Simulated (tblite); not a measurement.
# doublet [Si3H6]+: levels of theory compared

We compute a comparison of 3 runs (GFN2-xTB, GFN1-xTB, IPEA1-xTB) of doublet [Si3H6]+. 

The calculation is run with tblite 0.8.0.

10 further runs of the same task are left out: 10 set aside as unsound or not needed.

## (1) Starting point

[Si3H6]+ has 9 atoms, charge +1, and is taken as a doublet. SMILES of the parent species: `[SiH3][Si][SiH3]`. The shape is that of a GFN2-xTB optimisation. That shape belongs to the parent species and isn't relaxed for this state.

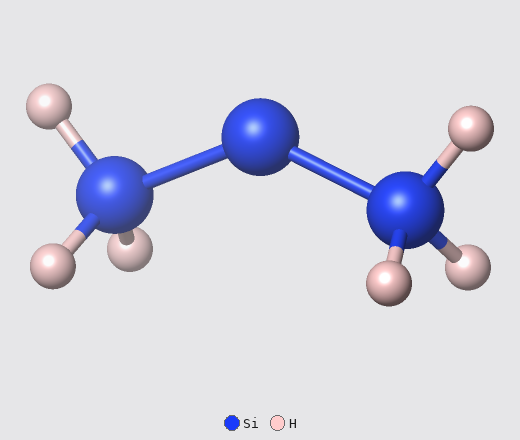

The structure, seen from a chosen angle (silicon blue, hydrogen pink).

## (2) Energy and gradient at GFN2-xTB (run 1)

Input file job.py:

```python
import json
import numpy as np
from ase import Atoms
from tblite.ase import TBLite
from ase.units import kJ, mol as mol_
from ase.units import Debye

system = Atoms(
    symbols=["Si", "Si", "Si", "H", "H", "H", "H", "H", "H"],
    positions=[
        [-0.984160, 1.443390, -1.197490],
        [0.770230, 0.222890, -0.386490],
        [1.035070, -1.429460, 1.170090],
        [-2.045130, 0.662270, -1.859720],
        [-0.467840, 2.384690, -2.200840],
        [-1.703380, 2.250010, -0.194910],
        [2.458960, -1.788690, 1.225550],
        [0.296480, -2.677340, 0.900140],
        [0.639770, -1.067750, 2.543680],
    ],
)
start = system.get_positions()

system.calc = TBLite(method="GFN2-xTB", charge=1, multiplicity=2, accuracy=0.1)
print(f"Energy: {system.get_potential_energy() / (kJ / mol_):.6f} kJ/mol")
print(f"Dipole: {np.linalg.norm(system.get_dipole_moment()) / Debye:.4f} D")
print("Charges:", np.round(system.get_charges(), 4))
print("Forces (eV/angstrom):")
for a, F in zip(system, system.get_forces()):
    print(f"{a.symbol:<2} {F[0]:11.6f} {F[1]:11.6f} {F[2]:11.6f}")
json.dump(dict(energy=system.get_potential_energy(), forces=system.get_forces().tolist(), dipole=system.get_dipole_moment().tolist(), charges=system.get_charges().tolist(),
               symbols=system.get_chemical_symbols(), start=start.tolist(), final=system.positions.tolist()), open("results.json", "w"))
```

Command:

```sh
$ python job.py
```

The program printed:

```text
------------------------------------------------------------
  cycle        total energy    energy error   density error
------------------------------------------------------------
      1     -7.685850835013  -7.7546288E+00   3.1456024E-01
      2     -7.755699892149  -6.9849057E-02   2.8756090E-01
      3     -7.759764961657  -4.0650695E-03   2.0113160E-01
      4     -7.755072134563   4.6928271E-03   7.8295628E-02
      5     -7.760500522314  -5.4283878E-03   2.4614464E-02
      6     -7.761075164607  -5.7464229E-04   1.3473057E-02
      7     -7.761350724696  -2.7556009E-04   3.7592213E-03
      8     -7.761353027809  -2.3031133E-06   1.4212055E-03
      9     -7.761356002593  -2.9747839E-06   3.5946186E-04
     10     -7.761356259389  -2.5679573E-07   8.9239559E-05
     11     -7.761356276865  -1.7475859E-08   3.9469544E-05
     12     -7.761356278526  -1.6612605E-09   2.4006397E-05
     13     -7.761356279323  -7.9700690E-10   2.5681005E-06
     14     -7.761356279324  -8.5709218E-13   1.4781303E-06
------------------------------------------------------------

 total:                                   0.009 sec
Energy: -20377.438108 kJ/mol
Dipole: 1.9716 D
Charges: [ 0.4033  0.4169  0.4033 -0.0417 -0.028  -0.0421 -0.028  -0.0417 -0.0421]
Forces (eV/angstrom):
Si   -1.031552    0.854270   -0.617125
Si    0.112864    0.034095   -0.062075
Si    0.317032   -1.075723    0.973523
H     0.191714   -0.199411    0.069934
H     0.177673    0.017378   -0.053550
H     0.202606   -0.114203    0.158347
H     0.135669    0.074953   -0.103342
H    -0.058906    0.166455   -0.225968
H    -0.047099    0.242187   -0.139743
```

Run time: 0.31 s. Hardware: 1 thread of Intel Xeon at 2.70GHz, shared host.

## (3) Energy and gradient at GFN1-xTB (run 2)

Input file calc.py:

```python
import json
import numpy as np
from tblite.interface import Calculator

symbols = ["Si", "Si", "Si", "H", "H", "H", "H", "H", "H"]
numbers = np.array([14, 14, 14, 1, 1, 1, 1, 1, 1])
positions = np.array([
    [-0.984160, 1.443390, -1.197490],
    [0.770230, 0.222890, -0.386490],
    [1.035070, -1.429460, 1.170090],
    [-2.045130, 0.662270, -1.859720],
    [-0.467840, 2.384690, -2.200840],
    [-1.703380, 2.250010, -0.194910],
    [2.458960, -1.788690, 1.225550],
    [0.296480, -2.677340, 0.900140],
    [0.639770, -1.067750, 2.543680],
]) / 0.529177210903

calculator = Calculator("GFN1-xTB", numbers, positions, charge=1, uhf=1)
calculator.set("accuracy", 0.1)
wfn = calculator.singlepoint()

print(f"Energy: {wfn.get('energy') * 627.5095:.8f} kcal/mol")
eps = np.atleast_2d(wfn.get("orbital-energies")) * 27.211386
occ = np.atleast_2d(wfn.get("orbital-occupations"))
filled = occ.sum(axis=0) if eps.shape[0] == 1 else occ[0]
homo = np.nonzero(filled > 0.5)[0].max()
print(f"HOMO {eps[0, homo]:.4f} eV")
if homo + 1 < eps.shape[1]:
    print(f"LUMO {eps[0, homo + 1]:.4f} eV, gap {eps[0, homo + 1] - eps[0, homo]:.4f} eV")
mu = wfn.get("dipole") * 2.541746
print(f"Dipole moment: {np.linalg.norm(mu):.4f} D, components " + " ".join(f"{c:.4f}" for c in mu))
q = wfn.get("charges")
g = wfn.get("gradient")
print("atom     charge      dE/dx        dE/dy        dE/dz   (Eh/bohr)")
for i, s in enumerate(symbols):
    print(f"{s:<2}{i + 1:<3} {q[i]:9.4f} {g[i, 0]:12.7f} {g[i, 1]:12.7f} {g[i, 2]:12.7f}")
print(f"gradient norm {np.linalg.norm(g):.6f} Eh/bohr")
out = {k: np.asarray(wfn.get(k)).tolist() for k in ("energy", "gradient", "charges", "dipole", "orbital-energies", "orbital-occupations")}
out.update(symbols=symbols, positions=(positions * 0.529177210903).tolist())
json.dump(out, open("results.json", "w"))
```

Command:

```sh
$ python calc.py
```

The program printed:

```text
------------------------------------------------------------
  cycle        total energy    energy error   density error
------------------------------------------------------------
      1     -8.156169872449  -8.2287121E+00   3.3248302E-01
      2     -8.222195062613  -6.6025190E-02   1.6532657E-01
      3     -8.222409781976  -2.1471936E-04   6.2037179E-02
      4     -8.225811225201  -3.4014432E-03   1.8860571E-02
      5     -8.226198343712  -3.8711851E-04   3.5223324E-03
      6     -8.226223265577  -2.4921865E-05   2.7920602E-03
      7     -8.226256164549  -3.2898972E-05   1.6911168E-04
      8     -8.226256256500  -9.1951083E-08   4.1737112E-05
      9     -8.226256264600  -8.0993328E-09   1.0343161E-05
     10     -8.226256264969  -3.6918912E-10   3.9196913E-06
     11     -8.226256265013  -4.4245496E-11   2.2770963E-06
     12     -8.226256265034  -2.0596858E-11   5.7563939E-07
------------------------------------------------------------

 total:                                   0.011 sec
Energy: -5162.05395574 kcal/mol
HOMO -14.4886 eV
LUMO -14.2249 eV, gap 0.2637 eV
Dipole moment: 3.4060 D, components 2.9433 0.8529 -1.4867
atom     charge      dE/dx        dE/dy        dE/dz   (Eh/bohr)
Si1      0.3355    0.0198760   -0.0125670    0.0081539
Si2      0.4740   -0.0084106   -0.0025074    0.0042977
Si3      0.3354   -0.0016018    0.0182246   -0.0172234
H 4     -0.0244   -0.0031076    0.0011718   -0.0003344
H 5     -0.0234   -0.0010711   -0.0003482    0.0005635
H 6     -0.0246   -0.0030215    0.0009072   -0.0005826
H 7     -0.0234   -0.0010941   -0.0002913    0.0005432
H 8     -0.0245   -0.0008185   -0.0022556    0.0024022
H 9     -0.0246   -0.0007508   -0.0023341    0.0021800
gradient norm 0.037326 Eh/bohr
```

It took 0.33 s on 1 thread of Intel Xeon at 2.70GHz, shared host.

## (4) Energy and gradient at IPEA1-xTB (run 3)

Input file run.py:

```python
import json
import numpy as np
from tblite.interface import Calculator

symbols = ["Si", "Si", "Si", "H", "H", "H", "H", "H", "H"]
numbers = np.array([14, 14, 14, 1, 1, 1, 1, 1, 1])
positions = np.array([  # bohr
    [-1.859793, 2.727612, -2.262928],
    [1.455524, 0.421201, -0.730360],
    [1.955999, -2.701288, 2.211150],
    [-3.864736, 1.251509, -3.514361],
    [-0.884089, 4.506411, -4.158985],
    [-3.218922, 4.251903, -0.368327],
    [4.646761, -3.380134, 2.315954],
    [0.560266, -5.059439, 1.701018],
    [1.208990, -2.017755, 4.806859],
])

calculator = Calculator("IPEA1-xTB", numbers, positions, charge=1, uhf=1)
calculator.set("accuracy", 0.1)
calculator.add("spin-polarization", 1.0)
sp = calculator.singlepoint()

print(f"Total energy: {sp.get('energy') * 627.5095:.8f} kcal/mol")
eps = np.atleast_2d(sp.get("orbital-energies")) * 27.211386
occ = np.atleast_2d(sp.get("orbital-occupations"))
filled = occ.sum(axis=0) if eps.shape[0] == 1 else occ[0]
homo = np.nonzero(filled > 0.5)[0].max()
print(f"HOMO {eps[0, homo]:.4f} eV")
if homo + 1 < eps.shape[1]:
    print(f"LUMO {eps[0, homo + 1]:.4f} eV, gap {eps[0, homo + 1] - eps[0, homo]:.4f} eV")
mu = sp.get("dipole") * 2.541746
print(f"|mu|: {np.linalg.norm(mu):.4f} D, components " + " ".join(f"{c:.4f}" for c in mu))
q = sp.get("charges")
g = sp.get("gradient")
print("atom     charge      dE/dx        dE/dy        dE/dz   (Eh/bohr)")
for i, s in enumerate(symbols):
    print(f"{s:<2}{i + 1:<3} {q[i]:9.4f} {g[i, 0]:12.7f} {g[i, 1]:12.7f} {g[i, 2]:12.7f}")
print(f"gradient norm {np.linalg.norm(g):.6f} Eh/bohr")
out = {k: np.asarray(sp.get(k)).tolist() for k in ("energy", "gradient", "charges", "dipole", "orbital-energies", "orbital-occupations")}
out.update(symbols=symbols, positions=(positions * 0.529177210903).tolist())
json.dump(out, open("results.json", "w"))
```

Command:

```sh
$ python run.py
```

The program printed:

```text
------------------------------------------------------------
  cycle        total energy    energy error   density error
------------------------------------------------------------
      1     -8.426330456292  -8.5136847E+00   2.5681022E-01
      2     -8.508173451513  -8.1842995E-02   1.3763889E-01
      3     -8.503275856678   4.8975948E-03   5.5476723E-02
      4     -8.509993426429  -6.7175698E-03   1.9719434E-02
      5     -8.512505852771  -2.5124263E-03   3.3048912E-03
      6     -8.512401671286   1.0418148E-04   3.4205947E-03
      7     -8.512523194675  -1.2152339E-04   2.6226207E-04
      8     -8.512523232524  -3.7848453E-08   4.5227590E-05
      9     -8.512523244779  -1.2255510E-08   5.1880338E-06
     10     -8.512523244821  -4.1390891E-11   1.4911362E-06
------------------------------------------------------------

 total:                                   0.010 sec
Total energy: -5341.68920510 kcal/mol
HOMO -14.0332 eV
LUMO -13.8156 eV, gap 0.2176 eV
|mu|: 3.2758 D, components 2.8304 0.8193 -1.4312
atom     charge      dE/dx        dE/dy        dE/dz   (Eh/bohr)
Si1      0.2594    0.0151476   -0.0112249    0.0078184
Si2      0.4558    0.0058349    0.0016509   -0.0028155
Si3      0.2593   -0.0031284    0.0150470   -0.0138207
H 4      0.0041   -0.0104013   -0.0028574   -0.0048923
H 5      0.0048    0.0018729    0.0048048   -0.0049448
H 6      0.0039   -0.0082215    0.0065454    0.0049818
H 7      0.0048    0.0067787   -0.0021948    0.0007786
H 8      0.0040   -0.0050316   -0.0107612    0.0015542
H 9      0.0039   -0.0028513   -0.0010098    0.0113403
gradient norm 0.039341 Eh/bohr
```

Run time: 0.18 s. Hardware: 1 thread of Intel Xeon at 2.70GHz, shared host.

## (5) The series

| run | level | spin polarization | energy (Eh) | largest force (eV/Å) | wall time |
| --- | --- | --- | --- | --- | --- |
| 1 | GFN2-xTB | – | -7.761356 | 1.485 | 0.31 s |
| 2 | GFN1-xTB | – | -8.226256 | 1.292 | 0.33 s |
| 3 | IPEA1-xTB | 1 | -8.512523 | 1.063 | 0.18 s |

## (6) Summary of results

| quantity | value |
| --- | --- |
| run 3: total energy | -8.51252 Eh |
| run 3: HOMO energy (as the program lists it) | -14.03 eV |
| run 3: LUMO energy (as the program lists it) | -13.82 eV |
| run 3: largest force on an atom | 1.063 eV/Å |

What this shows: Force-field and semi-empirical energies have zeros of their own, so their totals don't compare. All runs together took 0.82 s, the longest 0.33 s.
